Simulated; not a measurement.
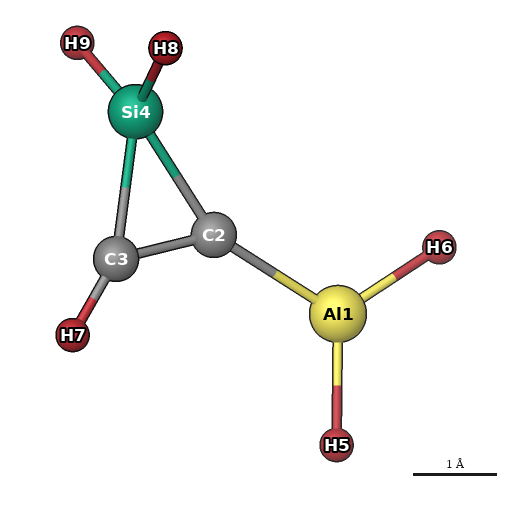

Atoms carry their numbers in the input. The geometry was computed by an optimisation with PBE0-D4/def2-TZVP. No frequency run is at hand to confirm it as a minimum.

Which atoms are bonded, and how long are the bonds?

```json
{"bond": "Al1–C2", "length (Å)": "1.933"}
{"bond": "Al1–H5", "length (Å)": "1.588"}
{"bond": "Al1–H6", "length (Å)": "1.584"}
{"bond": "C2–C3", "length (Å)": "1.342"}
{"bond": "C2–Si4", "length (Å)": "1.837"}
{"bond": "C3–Si4", "length (Å)": "1.800"}
{"bond": "C3–H7", "length (Å)": "1.085"}
{"bond": "Si4–H8", "length (Å)": "1.481"}
{"bond": "Si4–H9", "length (Å)": "1.481"}
```

Cost: the PBE0-D4/def2-TZVP run behind this (9 atoms in its input) took 28 s of wall time on 2 threads of AMD EPYC 7B13. The host was shared, so the time is rough. The program was a development build.
